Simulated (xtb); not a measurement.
# Geometry relaxation of C2H8AlN (part 1 of 5)

System: C2H8AlN (AlH2(NMe2)), SMILES [H][Al]([H])[N](C)C.
Method: GFN-FF, ALPB solvent ether (xtb 6.7.1).

The input holds or restrains some coordinates. The geometry comes from this level: GFN2-xTB.

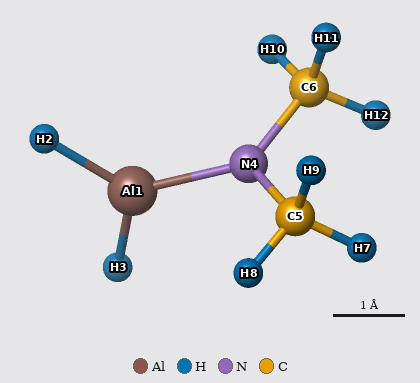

Figure 1. The structure as given in the input (ball-and-stick view, seen at a tilt; atoms are numbered from 1 in the order of the input). Sticks mark near contacts. Bond lengths as drawn: Al–H 1.54 Å, Al–N 1.80 Å, C–H 1.09 to 1.10 Å and C–N 1.46 Å.

**The input (struc.xyz)**
```
12
start
Al     0.936030     1.621500     0.006870
H      2.478500     1.651900     0.046200
H      0.187390     2.970790    -0.013140
N      0.039220     0.065670    -0.008490
C     -0.492730    -0.577680     1.187150
C     -0.258410    -0.724940    -1.196590
H     -1.580000    -0.694770     1.124580
H     -0.258450     0.041030     2.054890
H     -0.051020    -1.569410     1.333760
H      0.156720    -0.221230    -2.070980
H      0.181780    -1.725610    -1.127410
H     -1.339020    -0.837250    -1.336830
```

**File xcontrol**
```
$constrain
   force constant=0.5
   dihedral: 7, 5, 4, 1, 210.0
$end
```

Hardware: 1 thread of Intel Xeon (Sapphire Rapids), 64 GiB of memory available, shared host.

Run as:
```bash
xtb struc.xyz --input xcontrol --gff --opt vtight --alpb ether --uhf 0 --parallel 1 > struc.out 2> xtb.err
```

**Log**
```
* xtb version 6.7.1
   ID    Z sym.   atoms
    1   13 Al     1
    2    1 H      2, 3, 7-12
    3    7 N      4
    4    6 C      5, 6
constraining angle 7 5 4 1 to  210.0000000°, actual value:  119.9896581°

           -------------------------------------------------
          |                Calculation Setup                |
           -------------------------------------------------

          program call               : xtb struc.xyz --input xcontrol --gff --opt vtight --alpb ether --uhf 0 --parallel 1
          coordinate file            : struc.xyz
          omp threads                :                     1

          ==================== Thresholds ====================
          CN  :   150.00000
          rep :   500.00000
          disp:  2500.00000
          HB1 :   250.00000
          HB2 :   450.00000

          Pauling EN used:
          Z : 1  EN :  2.20
          Z : 6  EN :  2.55
          Z : 7  EN :  3.04
          Z :13  EN :  1.61
          electric field strengths (au): 0.000

           -------------------------------------------------
          |           Force Field Initialization            |
           -------------------------------------------------

          distances ...
          ----------------------------------------
          generating topology and atomic info file ...
          pair mat ...
          computing topology distances matrix with Floyd-Warshall algo ...
          making topology EEQ charges ...
          #fragments for EEQ constrain: 1
          ----------------------------------------
          generating topology and atomic info file ...
          pair mat ...
          computing topology distances matrix with Floyd-Warshall algo ...
          making topology EEQ charges ...
          #fragments for EEQ constrain: 1
          rings ...
          # BATM   74
          # H in HB   2

  atom   neighbors  erfCN metchar sp-hybrid imet pi  qest     coordinates
    1  Al      3    2.85   0.18         2    1    0   0.110    1.768840    3.064191    0.012982
    2  H       1    0.96   0.01         0    0    0  -0.011    4.683686    3.121639    0.087305
    3  H       1    0.96   0.01         0    0    0  -0.011    0.354116    5.613979   -0.024831
    4  N       3    2.78   0.00         2    0    0  -0.193    0.074115    0.124098   -0.016044
    5  C       4    3.53   0.00         3    0    0  -0.016   -0.931125   -1.091657    2.243388
    6  C       4    3.52   0.00         3    0    0  -0.016   -0.488324   -1.369938   -2.261227
    7  H       1    0.97   0.00         0    0    0   0.023   -2.985767   -1.312925    2.125148
    8  H       1    0.97   0.00         0    0    0   0.023   -0.488400    0.077535    3.883179
    9  H       1    0.97   0.00         0    0    0   0.023   -0.096414   -2.965755    2.520441
   10  H       1    0.97   0.00         0    0    0   0.023    0.296158   -0.418064   -3.913585
   11  H       1    0.97   0.00         0    0    0   0.023    0.343514   -3.260930   -2.130496
   12  H       1    0.97   0.00         0    0    0   0.023   -2.530381   -1.582173   -2.526243

          #atoms :   12
          #bonds :   11
          #angl  :   18
          #tors  :   17
          #nmol  :   1
          #optfrag :   1
           -------------------------------------------------
          |                   G F N - F F                   |
          |          A general generic force-field          |
          |                  Version 1.0.3                  |
           -------------------------------------------------
      * Solvation model:               ALPB
        Solvent                        ether
        Parameter file                 internal GFN-FF/ALPB
        Dielectric constant                4.3300E+00
        Reference state                gsolv [1 M gas/solution]
        Free energy shift                  6.7832E-03 Eh       4.2565E+00 kcal/mol
        Temperature                        2.9815E+02 K
        Density                            7.1300E-01 kg/L
        Solvent mass                       7.4120E+01 g/mol
        Interaction kernel             P16
        Born radius scaling (c1)           1.8092E+00
        Born radii integrator          GBOBC
        Born offset                        0.0000E+00 a0       0.0000E+00 AA
        H-bond correction              true
        Ion screening                  false
        Surface tension                    1.0000E-05 Eh       1.5569E+01 dyn/cm
        Grid points                               230 per atom
          Number of HB bonds (bound hydrogen)     0
          Number of HB bonds (unbound hydrogen)   0
          Number of XB bonds                      0

 E+G (total)                   0 d,  0 h,  0 min,  0.000 sec
 distance/D3 list               ...        0 min,  0.000 sec (  0.352%)
 non bonded repulsion           ...        0 min,  0.000 sec (  5.032%)
 dCN                            ...        0 min,  0.000 sec (  1.900%)
 EEQ energy and q               ...        0 min,  0.000 sec ( 11.591%)
 D3                             ...        0 min,  0.000 sec (  6.051%)
 EEQ gradient                   ...        0 min,  0.000 sec (  8.077%)
 bonds                          ...        0 min,  0.000 sec (  3.723%)
 bend and torsion               ...        0 min,  0.000 sec (  6.713%)
 bonded ATM                     ...        0 min,  0.000 sec (  3.922%)
 HB/XB (incl list setup)        ...        0 min,  0.000 sec (  3.060%)
 GBSA                           ...        0 min,  0.000 sec ( 54.025%)

         :::::::::::::::::::::::::::::::::::::::::::::::::::::
         ::                     SUMMARY                     ::
         :::::::::::::::::::::::::::::::::::::::::::::::::::::
         :: total energy              -1.033666188075 Eh    ::
         :: total w/o Gsolv           -1.026261381110 Eh    ::
         :: total w/o Gsasa/hb        -1.026295319222 Eh    ::
         :: gradient norm              0.529219983150 Eh/a0 ::
         ::.................................................::
         :: bond energy               -1.590695471221 Eh    ::
         :: angle energy               0.002349420643 Eh    ::
         :: torsion energy             0.016680331260 Eh    ::
         :: repulsion energy           0.064808420651 Eh    ::
         :: electrostat energy        -0.014441388881 Eh    ::
         :: dispersion energy         -0.004879190863 Eh    ::
         :: HB energy                  0.000000000000 Eh    ::
         :: XB energy                  0.000000000000 Eh    ::
         :: bonded atm energy         -0.000173752605 Eh    ::
         :: external energy            0.000000000000 Eh    ::
         :: -> Gsolv                  -0.007404806965 Eh    ::
         ::    -> Gborn               -0.000033938112 Eh    ::
         ::    -> Gsasa               -0.014013609816 Eh    ::
         ::    -> Ghb                 -0.000140470501 Eh    ::
         ::    -> Gshift               0.006783211464 Eh    ::
         :: add. restraining           0.500090249906 Eh    ::
         :: total charge               0.000000000000 e     ::
         :::::::::::::::::::::::::::::::::::::::::::::::::::::

      -----------------------------------------------------------
     |                   =====================                   |
     |                        A N C O P T                        |
     |                   =====================                   |
     |               Approximate Normal Coordinate               |
     |                Rational Function Optimizer                |
      -----------------------------------------------------------
      -----------------------------------------------------------
     |                   =====================                   |
     |                        A N C O P T                        |
     |                   =====================                   |
     |               Approximate Normal Coordinate               |
     |                Rational Function Optimizer                |
      -----------------------------------------------------------

          ...................................................
          :                      SETUP                      :
          :.................................................:
          :   optimization level         verytight          :
          :   max. optcycles                   240          :
          :   ANC micro-cycles                  20          :
          :   degrees of freedom                30          :
          :.................................................:
          :   RF solver                   davidson          :
          :   write xtbopt.log                true          :
          :   linear?                        false          :
          :   energy convergence         0.1000000E-06 Eh   :
          :   grad. convergence          0.2000000E-03 Eh/α :
          :   maxmium RF displ.          1.0000000          :
          :   Hlow (freq-cutoff)         0.1000000E-01      :
          :   Hmax (freq-cutoff)         5.0000000          :
          :   S6 in model hess.         20.0000000          :
          ...................................................

generating ANC from exact Hessian ...
Using GFN-FF Lindh-Hessian
 Shifting diagonal of input Hessian by    9.1553697744625642E-002
 Lowest  eigenvalues of input Hessian
    0.010000    0.076090    0.085876    0.000000    0.000000    0.000000
    0.000000    0.000000    0.000000    0.094042    0.097384    0.114283
    0.123537    0.131339    0.174678    0.196825    0.207763    0.233838
 Highest eigenvalues
    1.242751    1.471319    1.499939    1.666746    1.891329    2.179310

........................................................................
.............................. CYCLE    1 ..............................
........................................................................
     iter. time                 ...        0 min,  0.000 sec
 * total energy  :    -1.0336662 Eh     change        0.0000000E+00 Eh
   gradient norm :     0.5288468 Eh/α   predicted     0.0000000E+00 (   0.00%)
   displ. norm   :     0.7491557 α      lambda       -0.3251760E+00
   maximum displ.:     0.5136608 α      in ANC's #2, #15, #1, ...

........................................................................
.............................. CYCLE    2 ..............................
........................................................................
     iter. time                 ...        0 min,  0.000 sec
 * total energy  :    -1.3203482 Eh     change       -0.2866820E+00 Eh
   gradient norm :     0.3073500 Eh/α   predicted    -0.2538380E+00 ( -11.46%)
   displ. norm   :     0.8222024 α      lambda       -0.2368289E+00
   maximum displ.:     0.5584224 α      in ANC's #2, #1, #15, ...

........................................................................
.............................. CYCLE    3 ..............................
........................................................................
     iter. time                 ...        0 min,  0.000 sec
 * total energy  :    -1.4671104 Eh     change       -0.1467622E+00 Eh
   gradient norm :     0.1155623 Eh/α   predicted    -0.1984646E+00 (  35.23%)
   displ. norm   :     0.4248058 α      lambda       -0.3614552E-01
   maximum displ.:     0.3287828 α      in ANC's #2, #3, #8, ...

........................................................................
.............................. CYCLE    4 ..............................
........................................................................
     iter. time                 ...        0 min,  0.000 sec
 * total energy  :    -1.4929087 Eh     change       -0.2579834E-01 Eh
   gradient norm :     0.0938976 Eh/α   predicted    -0.2133417E-01 ( -17.30%)
   displ. norm   :     0.5321628 α      lambda       -0.2751151E-01
   maximum displ.:     0.3232005 α      in ANC's #1, #2, #8, ...

........................................................................
.............................. CYCLE    5 ..............................
........................................................................
     iter. time                 ...        0 min,  0.000 sec
 * total energy  :    -1.5094354 Eh     change       -0.1652671E-01 Eh
   gradient norm :     0.0659044 Eh/α   predicted    -0.1765136E-01 (   6.81%)
   displ. norm   :     0.6378046 α      lambda       -0.2485007E-01
   maximum displ.:     0.3494139 α      in ANC's #1, #2, #15, ...

........................................................................
.............................. CYCLE    6 ..............................
........................................................................
     iter. time                 ...        0 min,  0.000 sec
 * total energy  :    -1.5173120 Eh     change       -0.7876551E-02 Eh
   gradient norm :     0.0944179 Eh/α   predicted    -0.1747945E-01 ( 121.92%)
   displ. norm   :     0.2529341 α      lambda       -0.1263970E-01
   maximum displ.:     0.1936702 α      in ANC's #1, #15, #6, ...

........................................................................
.............................. CYCLE    7 ..............................
........................................................................
     iter. time                 ...        0 min,  0.000 sec
 * total energy  :    -1.5260786 Eh     change       -0.8766670E-02 Eh
   gradient norm :     0.0561868 Eh/α   predicted    -0.6724168E-02 ( -23.30%)
   displ. norm   :     0.2763921 α      lambda       -0.8435057E-02
   maximum displ.:     0.1080230 α      in ANC's #6, #15, #13, ...

........................................................................
.............................. CYCLE    8 ..............................
........................................................................
     iter. time                 ...        0 min,  0.000 sec
 * total energy  :    -1.5323043 Eh     change       -0.6225666E-02 Eh
   gradient norm :     0.0423421 Eh/α   predicted    -0.4539715E-02 ( -27.08%)
   displ. norm   :     0.3604632 α      lambda       -0.7306300E-02
   maximum displ.:     0.1586091 α      in ANC's #2, #6, #13, ...

........................................................................
.............................. CYCLE    9 ..............................
........................................................................
     iter. time                 ...        0 min,  0.000 sec
 * total energy  :    -1.5376604 Eh     change       -0.5356146E-02 Eh
   gradient norm :     0.0342041 Eh/α   predicted    -0.4127821E-02 ( -22.93%)
   displ. norm   :     0.3849565 α      lambda       -0.5142364E-02
   maximum displ.:     0.1927797 α      in ANC's #2, #4, #13, ...

........................................................................
.............................. CYCLE   10 ..............................
........................................................................
     iter. time                 ...        0 min,  0.000 sec
 * total energy  :    -1.5413763 Eh     change       -0.3715855E-02 Eh
   gradient norm :     0.0307644 Eh/α   predicted    -0.2952220E-02 ( -20.55%)
   displ. norm   :     0.3151055 α      lambda       -0.3143192E-02
   maximum displ.:     0.1370225 α      in ANC's #2, #1, #4, ...
```

Timing: the xtb run behind this (12 atoms in its input) took 0.04 s (wall time) on one thread of Intel Xeon Platinum 8488C (Sapphire Rapids). The machine was shared, so the time is rough.
